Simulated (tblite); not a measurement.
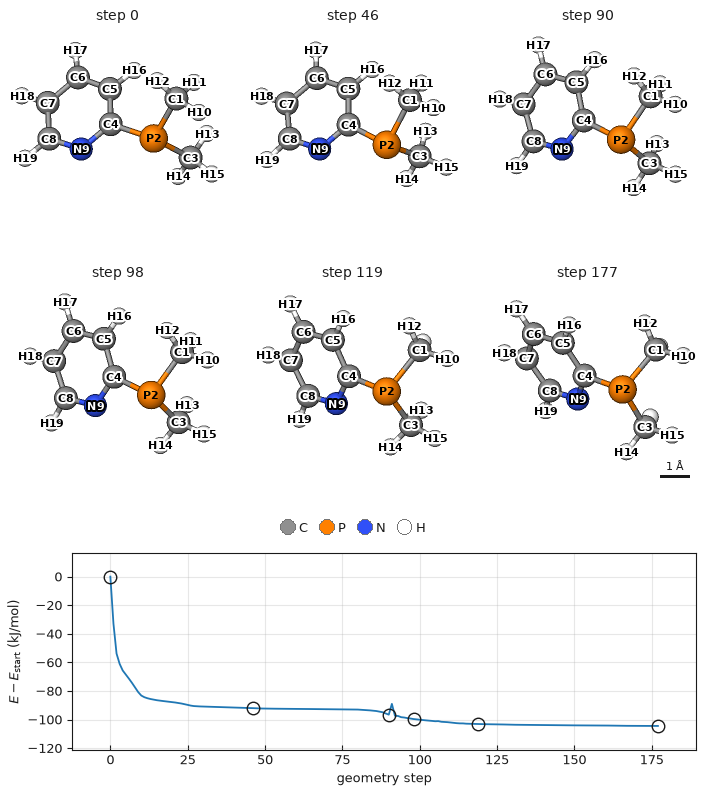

Frames of a relaxation of C₇H₁₀NP, marked on the history of the run. The picture is a ball-and-stick view, seen at a tilt.

All numbers below come from GFN2-xTB geometry optimisation, gas phase in tblite 0.8.0. 

Describe the path.

Answer. The energy falls by 104.5 kJ/mol in 177 geometry steps. H19 moves most after the best rigid fit: 2.45 Å. Largest moves by element: H 2.45 Å, C 1.42 Å, N 1.24 Å, P 0.49 Å. Near-neighbour distances that change, for instance: C1–H10 1.141 → 1.088 Å, C8–N9 1.361 → 1.321 Å, C3–H14 1.119 → 1.087 Å, C4–C5 1.366 → 1.394 Å. Bond angles that change, for instance: C1–P2–C4 113.3° → 96.9°, C3–P2–C4 110.9° → 98.8°, C1–P2–C3 106.4° → 98.6°. Groups turn about P2–C4 by about 95°. From step 0 to 46: H13 moves most (0.60 Å), energy −92.0 kJ/mol. From step 46 to 90: H19 moves most (0.82 Å), energy −4.56 kJ/mol. From step 90 to 98: H16 moves most (0.32 Å), energy −3.07 kJ/mol. From step 98 to 119: H19 moves most (0.63 Å), energy −3.50 kJ/mol. From step 119 to 177: H19 moves most (0.57 Å), energy −1.33 kJ/mol.
